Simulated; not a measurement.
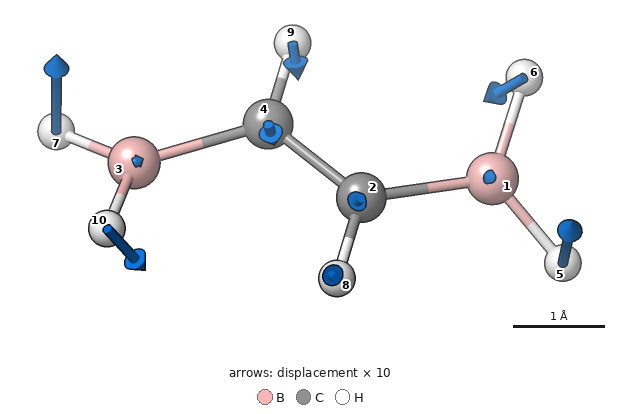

A relaxation of C2H6B2. The starting structure is drawn; blue arrows show the displacements, magnified 10 times. The two geometries are superimposed by the best rigid fit.

The picture is a ball-and-stick view, seen at a tilt.



Method: RKS PBE0-D4/def2-TZVP. Set-up: force threshold 0.005 eV/Å; at most 200 steps.

> Describe the change and its energy.

H7 moves most after the best rigid fit: 0.13 Å. By element the largest moves are H 0.13 Å, C 0.04 Å, B 0.02 Å. Near-neighbour distances that change, for instance: B1–H5 1.219 → 1.196 Å, C2–C4 1.373 → 1.352 Å, C2–H8 1.109 → 1.091 Å, B1–C2 1.552 → 1.544 Å. After 8 geometry steps the energy has fallen by 0.050 eV. Largest force component: 0.56 eV/Å at the start, 0.0014 eV/Å at the end.

The PBE0-D4/def2-TZVP run behind this (10 atoms in its input) took 29 s (wall time) on 2 threads of Arm Neoverse V1. The host was shared, and the program was a development build.
